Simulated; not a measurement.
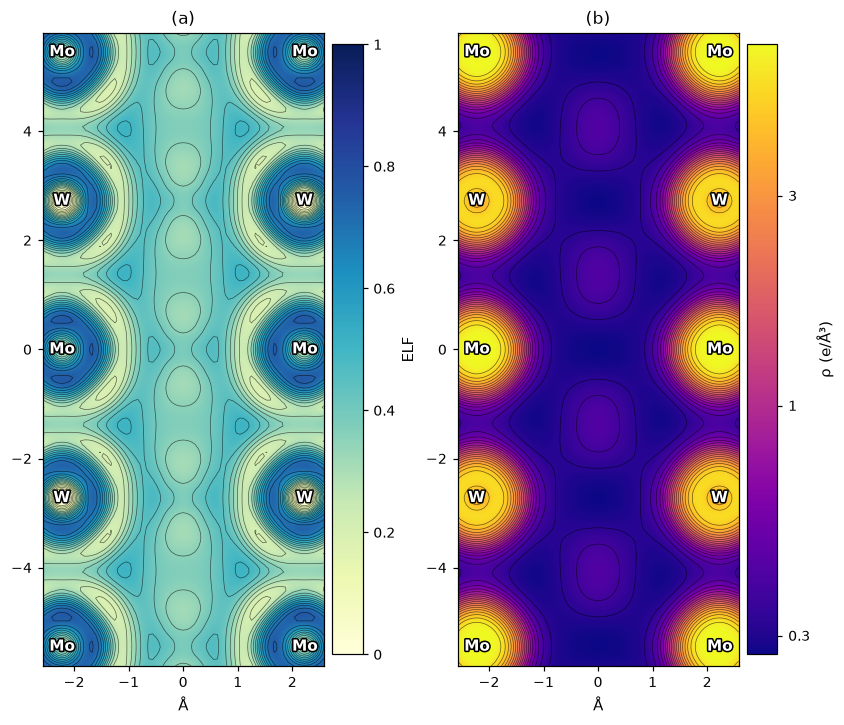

MoW3. (a) ELF; (b) valence charge density (pseudo) on the (101) plane of the conventional cell.

Space group P4/mmm; a structure generated by program, which may or may not match a known phase; changed on purpose from its base cell (volume × 0.97, shape and atoms relaxed); computed pressure about 9 GPa in this cell; computed without spin polarisation.

Method: DFT PBE, scalar-relativistic, plane waves, PAW.

Core electrons are frozen (PAW), and the valence fields are smoothed inside the atomic spheres.

```
CELL_PARAMETERS angstrom
4.44999 0.00000 0.00000
0.00000 4.44999 0.00000
0.00000 0.00000 3.14455
ATOMIC_POSITIONS crystal
Mo 0.50000 0.50000 0.00000
W 0.00000 0.00000 0.00000
W 0.50000 0.00000 0.50000
W 0.00000 0.50000 0.50000
```

Question: Interpret the plot.

Answer: Atoms in the plane: Mo and W. Mo–W (2.72 Å): the density is about 0.4 e/Å³ at the midpoint; the ELF is about 0.35 at the midpoint. Between the atoms the lowest density in this plane is 0.27 e/Å³. The features right at Mo and W lie inside the PAW spheres, where the map follows smoothed inner orbitals and isn't to be read closely.

Question: Does the calculation give a band gap?

Answer: It is metallic or semimetallic at this level of theory: no gap opens.

Time and hardware: the PBE fixed-volume relaxation behind this (4 atoms in its input) needed 69 s of wall time on one thread of Intel Xeon at 2.5 GHz (Skylake/Cascade Lake), with a peak memory of 0.57 GiB. The command was `dft run input.yaml --threads 1 --pin off --max-ram 2560MiB --backend cpu --events-out ev --progress --plain --runs-dir out`. The host was shared, and the program was a development build.
